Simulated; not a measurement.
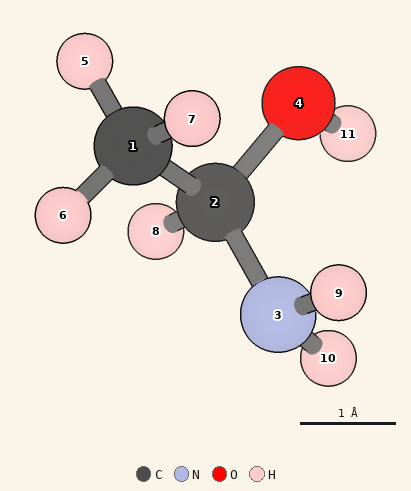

Figure 1. The structure as given in the input (ball-and-stick view, seen at a tilt; atoms are numbered from 1 in the order of the input). Bond lengths as drawn: C–C 1.51 Å, C–H 1.09 to 1.10 Å, C–N 1.44 Å, C–O 1.43 Å, H–N 1.01 Å and H–O 0.96 Å.

## Single-point calculation of C2H7NO

- system: C2H7NO, multiplicity 2
- method: UKS PBE0-d3bj/def2-SVPD

The geometry comes from this level: PBE0-D4/def2-TZVP.

## Input
```yaml
crystal:
  periodic: [false, false, false]
  atoms:
    - {symbol: C, position_ang: [-0.562840, 0.883569, -0.737132]}
    - {symbol: C, position_ang: [-0.221597, -0.264084, 0.182587]}
    - {symbol: N, position_ang: [0.813001, 0.120280, 1.100218]}
    - {symbol: O, position_ang: [0.112469, -1.360562, -0.664938]}
    - {symbol: H, position_ang: [-1.354887, 0.593711, -1.427718]}
    - {symbol: H, position_ang: [-0.883165, 1.748852, -0.157332]}
    - {symbol: H, position_ang: [0.316610, 1.159606, -1.325391]}
    - {symbol: H, position_ang: [-1.100084, -0.530361, 0.785905]}
    - {symbol: H, position_ang: [1.669591, 0.329479, 0.600749]}
    - {symbol: H, position_ang: [1.009341, -0.605309, 1.777510]}
    - {symbol: H, position_ang: [0.266858, -2.132181, -0.113960]}
basis:
  gaussian: {orbitals: def2-SVPD}
magnetization: {spin_polarized: true, initial_magnetization: 1}
hamiltonian: {xc: {name: PBE0}, dispersion: d3bj, pseudopotentials: {relativity: none}}
```

Machine: 2 threads of Arm Neoverse V2, 23 GiB of memory available, shared host.

Run as:
```bash
dft run in.yaml --threads 2 --pin off --events-out ev --progress --plain --max-ram 4352MiB
```

## What the program printed
```
Error: a molecule whose nuclei and cores have a total charge of 34 cannot have a net charge of 0 together with 1 unpaired electrons
```

## What the run reported

| quantity | value |
| --- | --- |
| outcome | refused by the program |

This input holds a deliberate fault: the charge and multiplicity don't fit the number of electrons. The program refused the input: “a molecule whose nuclei and cores have a total charge of 34 cannot have a net charge of 0 together with 1 unpaired electrons”

The run behind this (11 atoms in its input) lasted 0.05 s of wall time on 2 threads of Arm Neoverse V2. The machine was shared, and the program was a development build.
